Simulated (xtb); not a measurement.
# [C4H14B2]+ (diborane 1,1-di Et): levels of theory compared

We compute a comparison of 3 runs (GFN2-xTB, GFN0-xTB, GFN1-xTB) of [C4H14B2]+ (diborane 1,1-di Et). 

The calculation is run with xtb 6.7.1.

8 further runs of the same task are left out: 8 set aside as unsound or not needed.

**1. The molecule**

[C4H14B2]+ has 20 atoms, charge +1, and is taken as a doublet. The coordinates come from a GFN2-xTB relaxation. That shape belongs to the parent species and isn't relaxed for this state.

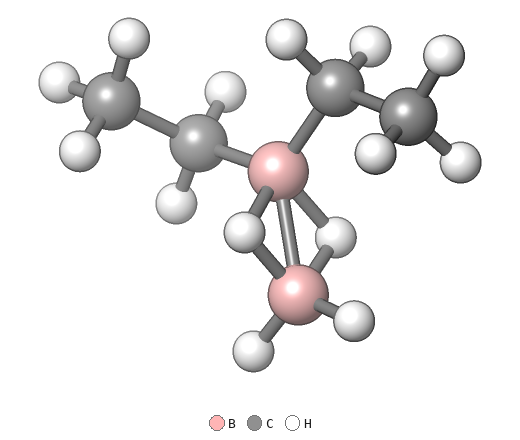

The structure, seen from a chosen angle (boron pink, carbon grey, hydrogen white).

**2. Energy and gradient at GFN2-xTB (run 1)**

Input file start.xyz:

```xyz
20
C4H14B2
B     -0.374460     0.001650    -0.098070
C      0.563100     1.147640     0.523980
C      1.042460     2.224930    -0.450580
C     -0.855940    -1.170970     0.895160
C      0.268500    -2.150050     1.254950
H     -1.407640     0.522660    -0.783900
B     -0.904370    -0.042500    -1.839980
H     -0.584530     0.765290    -2.628480
H     -1.598260    -0.917300    -2.204220
H      0.137450    -0.513340    -1.226810
H      0.035330     1.642130     1.346400
H      1.445580     0.691680     0.983070
H      1.658610     2.963740     0.060480
H      1.635670     1.783980    -1.249450
H      0.198360     2.741890    -0.901950
H     -1.672750    -1.750210     0.458540
H     -1.241100    -0.751200     1.828310
H     -0.090920    -2.923990     1.931010
H      1.091090    -1.630980     1.741630
H      0.653840    -2.635050     0.359900
```

Run with:

```console
$ xtb start.xyz --chrg 1 --uhf 1 --grad | tee xtb.out
```

What it wrote:

```text
* xtb version 6.7.1
[...]
          :  # basis functions                  38          :
[...]
          :  # electrons                        35          :
[...]
          :  Hamiltonian                  GFN2-xTB          :
[...]
          :  net charge                          1          :
          :  unpaired electrons                  1          :
[...]
   *** convergence criteria satisfied after 17 iterations ***
[...]
         ::                     SUMMARY                     ::
         :::::::::::::::::::::::::::::::::::::::::::::::::::::
         :: total energy             -17.652580540825 Eh    ::
         :: gradient norm              0.053417982487 Eh/a0 ::
         :: HOMO-LUMO gap              5.125647047614 eV    ::
         ::.................................................::
         :: SCC energy               -17.905511509358 Eh    ::
         :: -> isotropic ES            0.112286336147 Eh    ::
         :: -> anisotropic ES         -0.009296968734 Eh    ::
         :: -> anisotropic XC          0.012678336008 Eh    ::
         :: -> dispersion             -0.009379371478 Eh    ::
         :: repulsion energy           0.252930968534 Eh    ::
         :: add. restraining           0.000000000000 Eh    ::
         :: total charge               1.000000000000 e     ::
         :::::::::::::::::::::::::::::::::::::::::::::::::::::
[...]
        18        1.0942           -0.5795789             -15.7711 (HOMO)
        19                         -0.3912148             -10.6455 (LUMO)
[...]
          | TOTAL ENERGY              -17.652580540825 Eh   |
          | GRADIENT NORM               0.053417982487 Eh/α |
          | HOMO-LUMO GAP               5.125647047614 eV   |
           -------------------------------------------------
[...]
```

Standard error:

```text
normal termination of xtb
```

Run time: 0.034 s. Hardware: 1 thread of Intel Xeon 6975P-C (Granite Rapids), shared host.

**3. Energy and forces at GFN0-xTB (run 2)**

Input file detailed.inp:

```
$chrg 1
$spin 1
$end
```

Input file coord:

```
$coord angs
    -0.3744600     0.0016500    -0.0980700  B
     0.5631000     1.1476400     0.5239800  C
     1.0424600     2.2249300    -0.4505800  C
    -0.8559400    -1.1709700     0.8951600  C
     0.2685000    -2.1500500     1.2549500  C
    -1.4076400     0.5226600    -0.7839000  H
    -0.9043700    -0.0425000    -1.8399800  B
    -0.5845300     0.7652900    -2.6284800  H
    -1.5982600    -0.9173000    -2.2042200  H
     0.1374500    -0.5133400    -1.2268100  H
     0.0353300     1.6421300     1.3464000  H
     1.4455800     0.6916800     0.9830700  H
     1.6586100     2.9637400     0.0604800  H
     1.6356700     1.7839800    -1.2494500  H
     0.1983600     2.7418900    -0.9019500  H
    -1.6727500    -1.7502100     0.4585400  H
    -1.2411000    -0.7512000     1.8283100  H
    -0.0909200    -2.9239900     1.9310100  H
     1.0910900    -1.6309800     1.7416300  H
     0.6538400    -2.6350500     0.3599000  H
$end
```

Run with:

```console
$ xtb coord -I detailed.inp --grad --gfn0 > coord.out 2> xtb.err
```

What it wrote:

```text
* xtb version 6.7.1
[...]
          :  # basis functions                  52          :
[...]
          :  # electrons                        35          :
[...]
 Zeroth order Hamiltonian       ...        0 min,  0.000 sec ( 10.951%)
[...]
         ::                     SUMMARY                     ::
         :::::::::::::::::::::::::::::::::::::::::::::::::::::
         :: total energy             -17.151939380626 Eh    ::
         :: gradient norm              0.061026434693 Eh/a0 ::
         :: HOMO-LUMO gap              6.205730064435 eV    ::
         ::.................................................::
         :: H0 energy                -18.691916213988 Eh    ::
         :: repulsion energy           0.288245451192 Eh    ::
         :: electrostat energy         1.281821821732 Eh    ::
         :: -> Gsolv                   0.000000000000 Eh    ::
         ::    -> Gsasa                0.000000000000 Eh    ::
         ::    -> Gshift               0.000000000000 Eh    ::
         :: dispersion energy         -0.005018895446 Eh    ::
         :: short-range corr.         -0.025071544117 Eh    ::
         :: add. restraining           0.000000000000 Eh    ::
         :: total charge               1.000000000000 e     ::
         :::::::::::::::::::::::::::::::::::::::::::::::::::::
[...]
        18        1.0016           -0.4390711             -11.9477 (HOMO)
        19                         -0.2110147              -5.7420 (LUMO)
[...]
          | TOTAL ENERGY              -17.151939380626 Eh   |
          | GRADIENT NORM               0.061026434693 Eh/α |
          | HOMO-LUMO GAP               6.205730064435 eV   |
           -------------------------------------------------
[...]
```

Standard error:

```text
normal termination of xtb
```

Run time: 0.034 s. Hardware: 1 thread of Intel Xeon 6975P-C (Granite Rapids), shared host.

**4. Energy and gradient at GFN1-xTB (run 3)**

Input file .CHRG:

```
1
```

Input file .UHF:

```
1
```

Input file coord:

```
$coord
     -0.707626844627      0.003118048106     -0.185325441042  b
      1.064104780777      2.168725289666      0.990178694781  c
      1.969963895877      4.204508346464     -0.851472797234  c
     -1.617492179112     -2.212812600153      1.691607237720  c
      0.507391464462     -4.063005654252      2.371511800099  c
     -2.660054082068      0.987684256297     -1.481356309094  h
     -1.709011615328     -0.080313360297     -3.477058274789  b
     -1.104601611628      1.446188505915     -4.967107324056  h
     -3.020273675944     -1.733445774119     -4.165372118423  h
      0.259742855830     -0.970072008815     -2.318334906952  h
      0.066764023983      3.103175961032      2.544327254196  h
      2.731750291237      1.307085765881      1.857733061336  h
      3.134318647566      5.600656904598      0.114290636017  h
      3.090968330267      3.371233611810     -2.361118306414  h
      0.374846074081      5.181421163850     -1.704438478106  h
     -3.161039374968     -3.307417560581      0.866515017186  h
     -2.345339093273     -1.419562264819      3.455005170915  h
     -0.171813899251     -5.525540291145      3.649080043914  h
      2.061861277318     -3.082105514742      3.291203710432  h
      1.235578529325     -4.979522824695      0.680112432253  h
$end
```

Run with:

```console
$ xtb --grad --gfn 1 --parallel 1 -- coord > coord.out
```

What it wrote:

```text
* xtb version 6.7.1
[...]
          :  # basis functions                  52          :
[...]
          :  # electrons                        35          :
[...]
          :  Hamiltonian                  GFN1-xTB          :
[...]
          :  net charge                          1          :
          :  unpaired electrons                  1          :
[...]
   *** convergence criteria satisfied after 15 iterations ***
[...]
         ::                     SUMMARY                     ::
         :::::::::::::::::::::::::::::::::::::::::::::::::::::
         :: total energy             -18.227277212209 Eh    ::
         :: gradient norm              0.048366765099 Eh/a0 ::
         :: HOMO-LUMO gap              5.795048135952 eV    ::
         ::.................................................::
         :: SCC energy               -18.483386571346 Eh    ::
         :: -> electrostatic           0.095862496457 Eh    ::
         :: repulsion energy           0.263514207960 Eh    ::
         :: dispersion energy         -0.007404848823 Eh    ::
         :: halogen bond corr.         0.000000000000 Eh    ::
         :: add. restraining           0.000000000000 Eh    ::
         :: total charge               1.000000000000 e     ::
         :::::::::::::::::::::::::::::::::::::::::::::::::::::
[...]
        18        1.0034           -0.6328247             -17.2200 (HOMO)
        19                         -0.4198606             -11.4250 (LUMO)
[...]
          | TOTAL ENERGY              -18.227277212209 Eh   |
          | GRADIENT NORM               0.048366765099 Eh/α |
          | HOMO-LUMO GAP               5.795048135952 eV   |
           -------------------------------------------------
[...]
```

Standard error:

```text
normal termination of xtb
```

Run time: 0.039 s. Hardware: 1 thread of Intel Xeon 6975P-C (Granite Rapids), shared host.

**5. All runs side by side**

| run | level | energy (Eh) | HOMO energy (eV) | LUMO energy (eV) | dispersion energy (kJ/mol) | wall time |
| --- | --- | --- | --- | --- | --- | --- |
| 1 | GFN2-xTB | -17.652581 | -15.77 | -10.65 | -24.63 | 0.034 s |
| 2 | GFN0-xTB | -17.151939 | -11.95 | -5.74 | -13.18 | 0.034 s |
| 3 | GFN1-xTB | -18.227277 | -17.22 | -11.43 | -19.44 | 0.039 s |

**6. Results**

| quantity | value |
| --- | --- |
| run 3: total energy | -18.22728 Eh |
| run 3: HOMO energy (partly filled) | -17.22 eV |
| run 3: LUMO energy | -11.43 eV |
| run 3: dispersion energy | -19.44 kJ/mol |
| run 3: largest force on an atom | 1.389 eV/Å |

Force-field and semi-empirical energies have zeros of their own, so their totals don't compare. All runs together took 0.11 s, the longest 0.039 s.
